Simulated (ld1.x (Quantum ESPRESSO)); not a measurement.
# Os: generating and testing a TM potential, part 2 of 2

Task: generate the file, and judge it by its errors in other configurations, its logarithmic derivatives, its ghosts and its cutoff.

ld1.x (Quantum ESPRESSO) 7.5; PBEsol, scalar-relativistic. The steps go on from the part before.

### 3 Transferability test

Contents of Os.test.in:

```
 &input
   title='Os', zed=76., rel=1, dft='PBESOL', iswitch=2,
   config='[Xe] 4f14 5d6 6s2 6p0'
 /
 &test
   file_pseudo='Os.UPF', nconf=8,
   configts(1)='4f14 5d6 6s2 6p0',
   configts(2)='4f14 5d6 6s1 6p0',
   configts(3)='4f14 5d6 6s0 6p0',
   configts(4)='4f14 5d5 6s0 6p0',
   configts(5)='4f14 5d4 6s0 6p0',
   configts(6)='4f14 5d5 6s2 6p1',
   configts(7)='4f14 5d5 6s2 6p0',
   configts(8)='4f14 5d7 6s0 6p0'
 /
```

Run with:

```console
$ ld1.x < Os.test.in > Os.test.out
```

Os.test.out, the pseudopotential blocks, each with the warnings that came before it:

```text
     ---------------------- Testing the pseudopotential ----------------------

     Os
     scalar relativistic calculation

     atomic number is 76.00   valence charge is 22.00
     dft =PBESOL   lsd =0 sic =0 latt =0  beta=0.20 tr2=1.0E-14
     mesh =1275 r(mesh) =  98.91557 xmin = -7.00 dx = 0.01250

     n l     nl             e AE (Ry)        e PS (Ry)    De AE-PS (Ry)
     4 3     4F   1(14.00)       -3.82352       -3.82355        0.00003
     3 2     5D   1( 6.00)       -0.46198       -0.46197       -0.00000
     1 0     6S   1( 2.00)       -0.45476       -0.45476        0.00000
     2 1     6P   1( 0.00)       -0.09062       -0.09062       -0.00000

     eps = 4.2E-15  iter =  7

     Etot =  -34497.821361 Ry,  -17248.910680 Ha, -469366.770844 eV
     Etotps =  -618.661885 Ry,    -309.330942 Ha,   -8417.323750 eV

     Ekin =     867.814304 Ry,     433.907152 Ha,   11807.215108 eV
     Encl =    -998.625303 Ry,    -499.312651 Ha,  -13586.989412 eV
     Ehrt =     459.474068 Ry,     229.737034 Ha,    6251.463168 eV
     Ecxc =    -183.964154 Ry,     -91.982077 Ha,   -2502.959825 eV
     (Ecc =    -108.163270 Ry,     -54.081635 Ha,   -1471.636264 eV)
     Epseu=    -763.360800 Ry,    -381.680400 Ha,  -10386.052788 eV

     ---------------------- End of pseudopotential test ----------------------

     ---------------------- Testing the pseudopotential ----------------------

     Os
     scalar relativistic calculation

     atomic number is 76.00   valence charge is 22.00
     dft =PBESOL   lsd =0 sic =0 latt =0  beta=0.20 tr2=1.0E-14
     mesh =1275 r(mesh) =  98.91557 xmin = -7.00 dx = 0.01250

     n l     nl             e AE (Ry)        e PS (Ry)    De AE-PS (Ry)
     4 3     4F   1(14.00)       -4.41502       -4.39982       -0.01520  !
     3 2     5D   1( 6.00)       -1.04243       -1.04111       -0.00132
     1 0     6S   1( 1.00)       -0.96931       -0.97072        0.00142
     2 1     6P   1( 0.00)       -0.51879       -0.52155        0.00276

     eps = 7.2E-15  iter =  9

     Etot =  -34497.114030 Ry,  -17248.557015 Ha, -469357.147125 eV
     Etotps =  -617.953662 Ry,    -308.976831 Ha,   -8407.687894 eV
     dEtot_ae =       0.707330 Ry
     dEtot_ps =       0.708222 Ry,   Delta E=      -0.000892 Ry

     Ekin =     868.166192 Ry,     434.083096 Ha,   11812.002782 eV
     Encl =    -985.928783 Ry,    -492.964392 Ha,  -13414.244463 eV
     Ehrt =     447.020177 Ry,     223.510088 Ha,    6082.019346 eV
     Ecxc =    -183.572058 Ry,     -91.786029 Ha,   -2497.625092 eV
     (Ecc =    -108.163270 Ry,     -54.081635 Ha,   -1471.636264 eV)
     Epseu=    -763.639189 Ry,    -381.819595 Ha,  -10389.840467 eV

     ---------------------- End of pseudopotential test ----------------------

     Warning: n=4, l=3 expected 0 nodes, found 1
     ---------------------- Testing the pseudopotential ----------------------

     Os
     scalar relativistic calculation

     atomic number is 76.00   valence charge is 22.00
     dft =PBESOL   lsd =0 sic =0 latt =0  beta=0.20 tr2=1.0E-14
     mesh =1275 r(mesh) =  98.91557 xmin = -7.00 dx = 0.01250

     n l     nl             e AE (Ry)        e PS (Ry)    De AE-PS (Ry)
     4 3     4F   1(14.00)       -5.08370       -5.04838       -0.03532  !
     3 2     5D   1( 6.00)       -1.68717       -1.68459       -0.00258
     1 0     6S   1( 0.00)       -1.52758       -1.53146        0.00388
     2 1     6P   1( 0.00)       -1.00186       -1.02241        0.02055  !

     eps = 3.6E-15  iter =  9

     Etot =  -34495.868979 Ry,  -17247.934490 Ha, -469340.207344 eV
     Etotps =  -616.705657 Ry,    -308.352828 Ha,   -8390.707913 eV
     dEtot_ae =       1.952381 Ry
     dEtot_ps =       1.956228 Ry,   Delta E=      -0.003847 Ry

     Ekin =     868.479758 Ry,     434.239879 Ha,   11816.269075 eV
     Encl =    -971.620124 Ry,    -485.810062 Ha,  -13219.565245 eV
     Ehrt =     433.656492 Ry,     216.828246 Ha,    5900.197144 eV
     Ecxc =    -183.152667 Ry,     -91.576334 Ha,   -2491.918985 eV
     (Ecc =    -108.163270 Ry,     -54.081635 Ha,   -1471.636264 eV)
     Epseu=    -764.069115 Ry,    -382.034557 Ha,  -10395.689901 eV

     ---------------------- End of pseudopotential test ----------------------

     Warning: n=1, l=0 expected 0 nodes, found 1
     Warning: n=2, l=1 expected 0 nodes, found 1
     ---------------------- Testing the pseudopotential ----------------------

     Os
     scalar relativistic calculation

     atomic number is 76.00   valence charge is 22.00
     dft =PBESOL   lsd =0 sic =0 latt =0  beta=0.20 tr2=1.0E-14
     mesh =1275 r(mesh) =  98.91557 xmin = -7.00 dx = 0.01250

     n l     nl             e AE (Ry)        e PS (Ry)    De AE-PS (Ry)
     4 3     4F   1(14.00)       -6.09290       -6.08921       -0.00369
     3 2     5D   1( 5.00)       -2.57362       -2.58211        0.00850  !
     1 0     6S   1( 0.00)       -2.23323       -2.23323        0.00000
     2 1     6P   1( 0.00)       -1.61084       -1.87563        0.26478  !

     eps = 1.0E-15  iter =  9

     Etot =  -34493.746456 Ry,  -17246.873228 Ha, -469311.328938 eV
     Etotps =  -614.580640 Ry,    -307.290320 Ha,   -8361.795589 eV
     dEtot_ae =       4.074905 Ry
     dEtot_ps =       4.081245 Ry,   Delta E=      -0.006340 Ry

     Ekin =     866.891877 Ry,     433.445939 Ha,   11794.664851 eV
     Encl =    -948.656703 Ry,    -474.328351 Ha,  -12907.131975 eV
     Ehrt =     413.965157 Ry,     206.982578 Ha,    5632.282889 eV
     Ecxc =    -182.206504 Ry,     -91.103252 Ha,   -2479.045779 eV
     (Ecc =    -108.163270 Ry,     -54.081635 Ha,   -1471.636264 eV)
     Epseu=    -764.574467 Ry,    -382.287234 Ha,  -10402.565574 eV

     ---------------------- End of pseudopotential test ----------------------

     ---------------------- Testing the pseudopotential ----------------------

     Os
     scalar relativistic calculation

     atomic number is 76.00   valence charge is 22.00
     dft =PBESOL   lsd =0 sic =0 latt =0  beta=0.20 tr2=1.0E-14
     mesh =1275 r(mesh) =  98.91557 xmin = -7.00 dx = 0.01250

     n l     nl             e AE (Ry)        e PS (Ry)    De AE-PS (Ry)
     4 3     4F   1(14.00)       -7.20823       -7.25336        0.04513  !
     3 2     5D   1( 4.00)       -3.54198       -3.57209        0.03011  !
     1 0     6S   1( 0.00)       -2.99906       -3.48821        0.48915  !
     2 1     6P   1( 0.00)       -2.28513       -2.28513        0.00000

     eps = 7.0E-15  iter =  9

     Etot =  -34490.695567 Ry,  -17245.347783 Ha, -469269.819483 eV
     Etotps =  -611.510646 Ry,    -305.755323 Ha,   -8320.026189 eV
     dEtot_ae =       7.125794 Ry
     dEtot_ps =       7.151239 Ry,   Delta E=      -0.025445 Ry

     Ekin =     864.875796 Ry,     432.437898 Ha,   11767.234664 eV
     Encl =    -922.993772 Ry,    -461.496886 Ha,  -12557.970017 eV
     Ehrt =     393.028410 Ry,     196.514205 Ha,    5347.423935 eV
     Ecxc =    -181.112867 Ry,     -90.556433 Ha,   -2464.166085 eV
     (Ecc =    -108.163270 Ry,     -54.081635 Ha,   -1471.636264 eV)
     Epseu=    -765.308213 Ry,    -382.654106 Ha,  -10412.548686 eV

     ---------------------- End of pseudopotential test ----------------------

     ---------------------- Testing the pseudopotential ----------------------

     Os
     scalar relativistic calculation

     atomic number is 76.00   valence charge is 22.00
     dft =PBESOL   lsd =0 sic =0 latt =0  beta=0.20 tr2=1.0E-14
     mesh =1275 r(mesh) =  98.91557 xmin = -7.00 dx = 0.01250

     n l     nl             e AE (Ry)        e PS (Ry)    De AE-PS (Ry)
     4 3     4F   1(14.00)       -4.15918       -4.17929        0.02011  !
     3 2     5D   1( 5.00)       -0.71084       -0.70828       -0.00257
     1 0     6S   1( 2.00)       -0.59797       -0.59029       -0.00768  !
     2 1     6P   1( 1.00)       -0.17662       -0.17396       -0.00266

     eps = 7.2E-15  iter = 14

     Etot =  -34497.369314 Ry,  -17248.684657 Ha, -469360.620441 eV
     Etotps =  -618.207358 Ry,    -309.103679 Ha,   -8411.139598 eV
     dEtot_ae =       0.452046 Ry
     dEtot_ps =       0.454527 Ry,   Delta E=      -0.002481 Ry

     Ekin =     866.542440 Ry,     433.271220 Ha,   11789.910522 eV
     Encl =    -990.768061 Ry,    -495.384030 Ha,  -13480.086191 eV
     Ehrt =     452.757825 Ry,     226.378913 Ha,    6160.084031 eV
     Ecxc =    -183.507258 Ry,     -91.753629 Ha,   -2496.743436 eV
     (Ecc =    -108.163270 Ry,     -54.081635 Ha,   -1471.636264 eV)
     Epseu=    -763.232305 Ry,    -381.616153 Ha,  -10384.304524 eV

     ---------------------- End of pseudopotential test ----------------------

     ---------------------- Testing the pseudopotential ----------------------

     Os
     scalar relativistic calculation

     atomic number is 76.00   valence charge is 22.00
     dft =PBESOL   lsd =0 sic =0 latt =0  beta=0.20 tr2=1.0E-14
     mesh =1275 r(mesh) =  98.91557 xmin = -7.00 dx = 0.01250

     n l     nl             e AE (Ry)        e PS (Ry)    De AE-PS (Ry)
     4 3     4F   1(14.00)       -4.64528       -4.68061        0.03534  !
     3 2     5D   1( 5.00)       -1.19364       -1.20287        0.00923  !
     1 0     6S   1( 2.00)       -1.04623       -1.04518       -0.00105
     2 1     6P   1( 0.00)       -0.56570       -0.57810        0.01240  !

     eps = 3.9E-15  iter = 10

     Etot =  -34497.004233 Ry,  -17248.502116 Ha, -469355.653255 eV
     Etotps =  -617.840865 Ry,    -308.920432 Ha,   -8406.153203 eV
     dEtot_ae =       0.817128 Ry
     dEtot_ps =       0.821020 Ry,   Delta E=      -0.003892 Ry

     Ekin =     866.597502 Ry,     433.298751 Ha,   11790.659679 eV
     Encl =    -979.756528 Ry,    -489.878264 Ha,  -13330.266662 eV
     Ehrt =     442.057322 Ry,     221.028661 Ha,    6014.496268 eV
     Ecxc =    -183.179255 Ry,     -91.589628 Ha,   -2492.280736 eV
     (Ecc =    -108.163270 Ry,     -54.081635 Ha,   -1471.636264 eV)
     Epseu=    -763.559905 Ry,    -381.779953 Ha,  -10388.761751 eV

     ---------------------- End of pseudopotential test ----------------------

     ---------------------- Testing the pseudopotential ----------------------

     Os
     scalar relativistic calculation

     atomic number is 76.00   valence charge is 22.00
     dft =PBESOL   lsd =0 sic =0 latt =0  beta=0.20 tr2=1.0E-14
     mesh =1275 r(mesh) =  98.91557 xmin = -7.00 dx = 0.01250

     n l     nl             e AE (Ry)        e PS (Ry)    De AE-PS (Ry)
     4 3     4F   1(14.00)       -4.20414       -4.15389       -0.05025  !
     3 2     5D   1( 7.00)       -0.90210       -0.89739       -0.00471
     1 0     6S   1( 0.00)       -0.89438       -0.89976        0.00538  !
     2 1     6P   1( 0.00)       -0.47209       -0.47728        0.00519  !

     eps = 5.5E-15  iter = 10

     Etot =  -34497.153992 Ry,  -17248.576996 Ha, -469357.690832 eV
     Etotps =  -617.986504 Ry,    -308.993252 Ha,   -8408.134723 eV
     dEtot_ae =       0.667369 Ry
     dEtot_ps =       0.675381 Ry,   Delta E=      -0.008013 Ry

     Ekin =     869.619156 Ry,     434.809578 Ha,   11831.771369 eV
     Encl =    -991.358428 Ry,    -495.679214 Ha,  -13488.118545 eV
     Ehrt =     451.467289 Ry,     225.733645 Ha,    6142.525391 eV
     Ecxc =    -183.924898 Ry,     -91.962449 Ha,   -2502.425721 eV
     (Ecc =    -108.163270 Ry,     -54.081635 Ha,   -1471.636264 eV)
     Epseu=    -763.789623 Ry,    -381.894811 Ha,  -10391.887217 eV

     ---------------------- End of pseudopotential test ----------------------
```

The tests as a table, with energies relative to 4f14 5d6 6s2 6p0. A star marks tests that logged a warning.

```csv
valence configuration,charge,ΔE all-electron (eV),error AE − PS (meV)
4f14 5d6 6s1 6p0,+1,9.624,-12
4f14 5d6 6s0 6p0 *,+2,26.563,-52
4f14 5d5 6s0 6p0 *,+3,55.442,-86
4f14 5d4 6s0 6p0,+4,96.951,-346
4f14 5d5 6s2 6p1,0,6.150,-34
4f14 5d5 6s2 6p0,+1,11.118,-53
4f14 5d7 6s0 6p0,+1,9.080,-109
```

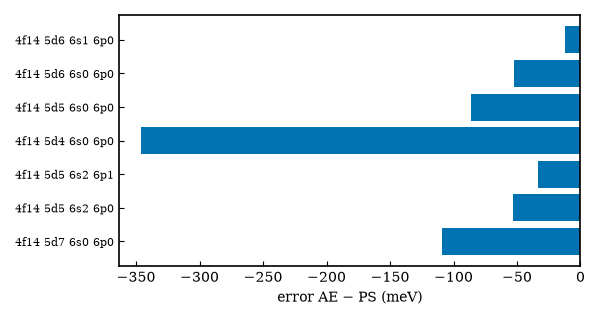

Error of the potential in each test configuration.

### 4 Scattering by logarithmic derivatives

Taken from the files of the generation run. The phase is arctan(r·u′/u) with u = r·R, unwrapped, with energies in Ry. A pole is an energy at which the radial function vanishes at the test radius. The pseudo phase is shifted by a multiple of π to meet the all-electron one at the reference energy. Levels narrower than the energy grid can be missing from the poles. The last column is the largest difference on the grid between −1 and +1 Ry.

```tsv
channel	radius (bohr)	reference (Ry)	poles AE	poles PS	window around the reference with phases within 0.05 rad (Ry)	largest difference near zero (rad)
s	3.04	-0.45	0.73	-2.07, 0.73	-2.0 to 2.6	0.002
p	3.04	-0.09	-3.72, 2.01	0.41, 2.31	-3.6 to 0.1	3.009
d	3.04	-0.46	-0.24, 4.26	-0.24, 4.26	the whole range	0.000
f	3.04	-3.82	-3.83, 2.83	-3.83, 3.11	below 1.0	0.021
```

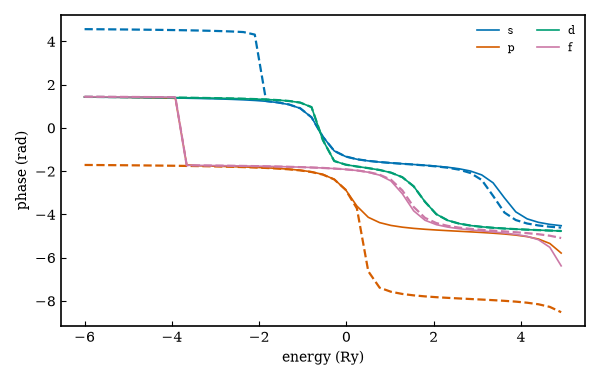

All-electron (solid) and pseudo (dashed) phases against energy.

### 5 Cutoff and ghost test in a Bessel basis

This step uses the generator's waves and projectors in a separate script. Basis: spherical Bessel functions vanishing at 20 bohr, q² up to the cutoff; potential fixed at the reference.

All-electron valence levels (Ry): 6s -0.4548, 6p -0.0906, 5d -0.4620, 4f -3.8235. The lowest levels of each channel (Ry) by cutoff; the last column sums, over occupied levels, occupation times the distance from the level at 400 Ry. A positive value at high cutoff is not a bound level.

```csv
cutoff (Ry),s #1,s #2,p #1,d #1,f #1,Σ f·Δε (mRy)
8,-0.6489,-0.4378,-0.0904,-0.0492,0.1133,57595.4
18,-2.0209,-0.4544,-0.0906,-0.3810,0.1133,55571.7
35,-2.0679,-0.4547,-0.0906,-0.4611,0.1133,55090.6
55,-2.0695,-0.4548,-0.0906,-0.4618,0.1133,55085.9
90,-2.0695,-0.4548,-0.0906,-0.4620,0.1133,55085.0
140,-2.0695,-0.4548,-0.0906,-0.4620,0.1132,55084.9
230,-2.0695,-0.4548,-0.0906,-0.4620,-2.9514,12180.0
400,-2.0695,-0.4548,-0.0906,-0.4620,-3.8214,0.0
```

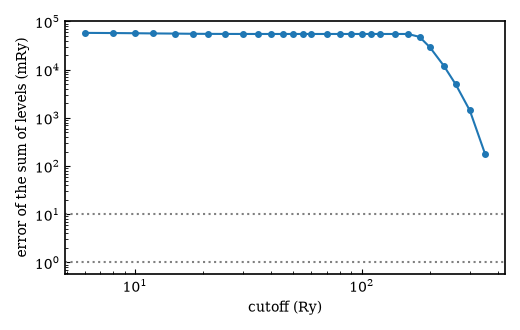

Occupation-weighted error of the valence levels against the cutoff; the dotted lines mark 10 and 1 mRy.

The sum stays within 10 mRy only somewhere over 300 Ry and within 1 mRy only somewhere over 300 Ry. The sum leaves out empty levels, which can need more. Ghost test: ghost state, bound below the all-electron valence or empty levels of the same l: s at -28.2 eV.

### 6 Outcome

This closing draws on all 2 parts.

| quantity | value |
| --- | --- |
| cutoffs for 10 and 1 mRy, occupied levels | over 300 Ry and over 300 Ry |
| bound ghosts | s at -28.16 eV |
| largest test error (AE − PS) | -346 meV, for 4f14 5d4 6s0 6p0 |
| largest phase difference near zero energy, channels read | 3.009 rad |

In words: It has a bound ghost (s), a state that the atom doesn't have, and that rules the file out. The worst unpolarised test, 4f14 5d4 6s0 6p0, is off by 346 meV on 97.0 eV; by total energies transferability rates as poor. That test lies far up in energy; among those under 40 eV, nearer to bonding, the largest error is 109 meV. By its cutoff, over 300 Ry for the looser tolerance, it is very hard. The slowest occupied level is 4f: taken alone it needs over 300 Ry to come within 1 mRy, against 35 Ry for 5d. Of the channels read, p scatters worst near zero energy, by up to 3.01 rad. A step near π is an extra or missing state, not a misfit of shape. The pseudo curves have poles with no partner nearby in the atom's: s at -2.07 Ry, p at 0.41 Ry. At positive energy that is a spurious or a displaced resonance. Note that the frozen 5p shell (-51 eV) lies hardly deeper, if at all, than the valence 4f shell (-52 eV).

Timing: the calculation behind this took 2 s on one thread of Arm Neoverse V1. The machine was shared with other jobs.
